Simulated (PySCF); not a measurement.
C₅H₆P₃ (SMILES C=Cc1ppc(C)[p-]1) (charge −1)

Input

```
{"job": {"kind": "uv", "xc": "B3LYP", "basis": "def2-SVPD", "nstates": 8, "ntriplets": 3}, "charge": -1, "multiplicity": 1}
C      3.081783    -0.370429    -0.005332
C      2.294641     0.546164    -0.568779
C      0.857093     0.593558    -0.482049
P      0.049683     1.897298    -1.328340
P     -1.923698     1.442336    -0.838497
C     -1.642884     0.023815     0.133718
C     -2.831860    -0.698705     0.718939
P     -0.048169    -0.599421     0.436651
H      2.661994    -1.174038     0.579323
H      4.156312    -0.347728    -0.107573
H      2.741559     1.344586    -1.154286
H     -2.654093    -0.949141     1.766174
H     -3.018621    -1.630273     0.179582
H     -3.724419    -0.078494     0.648304
```

Run with:

```sh
OMP_NUM_THREADS=1 python probes_run.py task.json out
```

Geometry: GFN2-xTB.

Level of theory: PySCF 2.14.0, B3LYP/def2-SVPD, SCF density, gas phase.

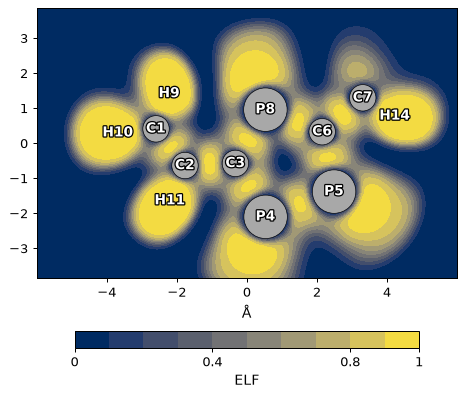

Figure 1. Electron localisation function on the plane of atoms C1, C2 and H11. Grey discs cover the atomic cores.

Interpret the plot.

Answer. Atoms in the plane: C, P and H.
C–C (1.33 Å): the ELF peaks at about 0.95 between the atoms (a short, multiple covalent bond).
C–P (1.74 Å): the ELF peaks at about 0.95 between the atoms: a covalent bond.
P–P (2.08 Å): the ELF peaks at about 0.90 between the atoms; a shared electron pair.
C–H (1.08 Å): the ELF climbs to about 1 towards the hydrogen, as it does in any bond to H; a covalent bond by its length.
C–C (1.44 Å): the ELF peaks at about 0.95 between the atoms (a covalent bond).
The ELF also peaks beside P4, P5 and P8, away from the bonds: lone-pair regions.

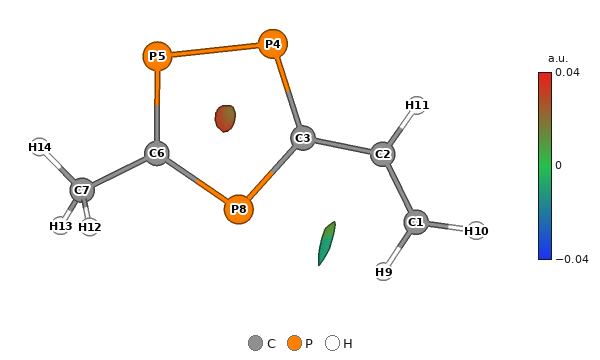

Figure 2. Non-covalent interaction (NCI) plot: the surface where the reduced density gradient is 0.4, for densities under 0.05 a.u., coloured by sign(λ₂)ρ; seen at a tilt.

Which non-covalent interactions does the plot reveal?

Answer. Between H9 and C1 on one side and P8 and C3 on the other: a weak contact, attractive (blue-green) on one side and crowded (olive to red) on the other; inside the ring or cage of C3, P4, P5, C6 and P8: steric crowding (red).

Timing: the TDDFT B3LYP/def2-SVPD run behind this (14 atoms in its input) took 1.9 min on one thread (processor not recorded).
